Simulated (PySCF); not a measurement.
CH₈O₅Si₃ (SMILES CO[Si]1(O)O[SiH2]O[SiH2]O1)

The calculation's input:

```
{"job": {"kind": "nmr", "xc": "PBE0", "basis": "pcSseg-1"}, "charge": 0, "multiplicity": 1}
O     -0.885221    -1.071174    -0.935742
Si    -2.404276    -0.395615    -0.962847
O     -2.507062     0.639075     0.335479
Si    -1.417794     1.046290     1.522999
O     -0.025791     0.181640     1.238048
Si     0.471086    -0.686945    -0.084803
O      1.314596    -2.003282     0.408260
O      1.436622     0.192369    -1.064319
C      2.762065     0.552477    -0.770365
H     -2.602346     0.370228    -2.219762
H     -3.412688    -1.476885    -0.819612
H     -1.135563     2.503766     1.456979
H     -1.958493     0.661820     2.852481
H      0.972744    -2.485912     1.165519
H      3.220547     0.970598    -1.678442
H      2.805517     1.319560     0.022554
H      3.356799    -0.317821    -0.445854
```

Run with:

```sh
OMP_NUM_THREADS=1 python cluster_run.py task.json out
```

Geometry: PBE0-D3(BJ)/def2-SVP.

The calculation used PBE0/pcSseg-1, SCF density, gas phase, non-relativistic (PySCF 2.14.0).

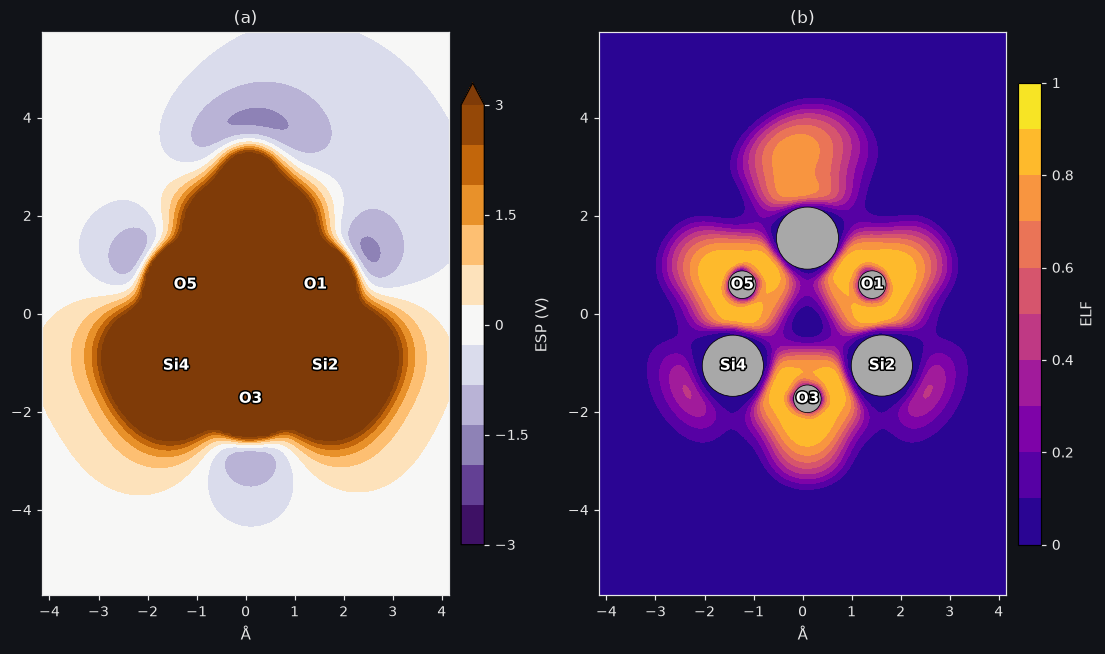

Figure 1. (a) molecular electrostatic potential; (b) electron localisation function on the plane of atoms Si2, O3 and Si4. Grey discs cover the atomic cores in the ELF map.

> What do the fields say about this system?

- The section cuts through O and Si sites.
- Si–O (1.66 Å): the ELF peaks at about 0.85 between the atoms; a shared but strongly polarised pair.
- The ELF also peaks beside O3, O5 and O1, away from the bonds: lone-pair regions.
- In this plane, outside the dense part of the molecule, the potential is most negative (−1.5 V) near O1.

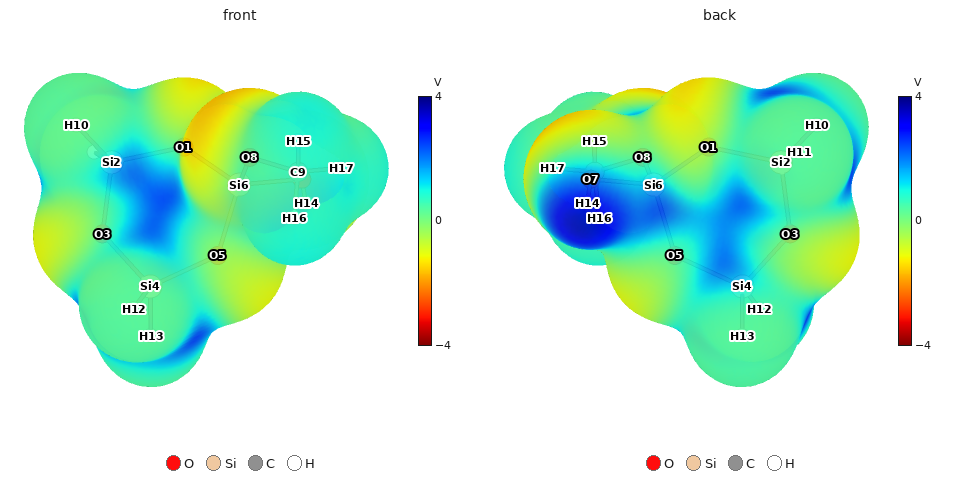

Figure 2. The electrostatic potential painted on the density surface at 0.004 e/bohr³, seen from the front and from behind; red is negative and blue positive.

> Which sites attract a positive test charge, and which a negative one?

A positive charge is drawn to the negative regions and a negative charge to the positive ones. The most negative region (about −1.6 V) lies over O8, the most positive (about +3.3 V) over H14. O8 is a likely acceptor of a hydrogen bond.

Timing: the PBE0/pcSseg-1 NMR shielding run behind this (17 atoms in its input) took 53 s of wall time on one thread of Arm Neoverse V1, with a peak memory of 1.3 GiB. The host was shared with other jobs, which can slow a run.
